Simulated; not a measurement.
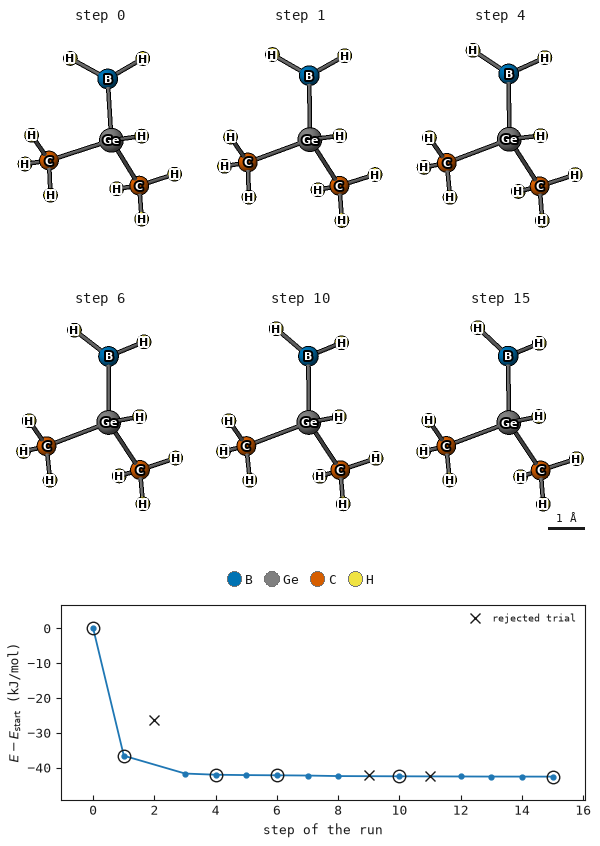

Frames of a relaxation of C2H9BGe (coarse preliminary run), marked on the history of the run. Style: ball-and-stick. Shown at a tilt.

The start comes from a force field.

The calculation used RKS PBE-D4/def2-SVP.

Input file:
```yaml
crystal:
  periodic: [false, false, false]
  atoms:
    - {symbol: B, position_ang: [-0.708100, 1.593100, -0.911200]}
    - {symbol: Ge, position_ang: [0.363600, 0.048500, -0.386200]}
    - {symbol: C, position_ang: [0.955600, 0.289700, 1.427700]}
    - {symbol: C, position_ang: [-0.630100, -1.556000, -0.500500]}
    - {symbol: H, position_ang: [-1.234100, 1.675300, -2.018900]}
    - {symbol: H, position_ang: [-0.940200, 2.533300, -0.157800]}
    - {symbol: H, position_ang: [1.612600, -0.065800, -1.331400]}
    - {symbol: H, position_ang: [1.643000, -0.568300, 1.731100]}
    - {symbol: H, position_ang: [0.118900, 0.389300, 2.162400]}
    - {symbol: H, position_ang: [1.601300, 1.213200, 1.530900]}
    - {symbol: H, position_ang: [-1.071200, -1.702000, -1.517300]}
    - {symbol: H, position_ang: [-1.555600, -1.472500, 0.201900]}
    - {symbol: H, position_ang: [-0.135500, -2.412400, -0.215900]}
basis:
  gaussian: {orbitals: def2-SVP}
hamiltonian: {xc: pbe, dispersion: d4}
relax: {f_tol: 0.03, max_steps: 200}
```

Run as
```bash
dft run in.yaml --threads 4 --pin off --events-out ev --progress --plain --max-ram 10444MiB
```

### What happens along the run?

H6 moves most after the best rigid fit: 0.64 Å. By element the largest moves are H 0.64 Å, B 0.17 Å, C 0.11 Å, Ge 0.10 Å. Near-neighbour distances that change, for instance: B1–Ge2 1.952 → 2.062 Å, Ge2–C4 1.891 → 1.978 Å, C4–H13 1.029 → 1.108 Å, C4–H12 1.165 → 1.108 Å. Among the angles between lasting bonds that change: B1–Ge2–H7 109.4° → 103.8°, Ge2–C4–H13 115.9° → 110.4°, B1–Ge2–C3 108.9° → 114.3°. Among other motions, groups turn about B1–Ge2 by about 30°. Over 12 accepted moves (15 points after the start) the energy falls by 42.5 kJ/mol. The largest force component goes from 4 to 0.017 eV/Å. The line search rejected the trial steps at points 2, 9, 11 of the run, counted from 0. The forces were under the threshold at step 8 (counted from 0), but the run went on from there. From step 0 to 1: H6 moves most (0.13 Å), energy −36.5 kJ/mol. From step 1 to 4: H6 moves most (0.14 Å), energy −5.46 kJ/mol. From step 4 to 6: H6 moves most (0.19 Å), energy −0.16 kJ/mol. From step 6 to 10: H atoms move most (0.15 Å), energy −0.29 kJ/mol. From step 10 to 15: H6 moves most (0.12 Å), energy −0.09 kJ/mol.

The run behind this (13 atoms in its input) took 17 s (wall time) on 4 threads of Arm Neoverse V2. The host was shared, so the time is rough. The program was a development build.
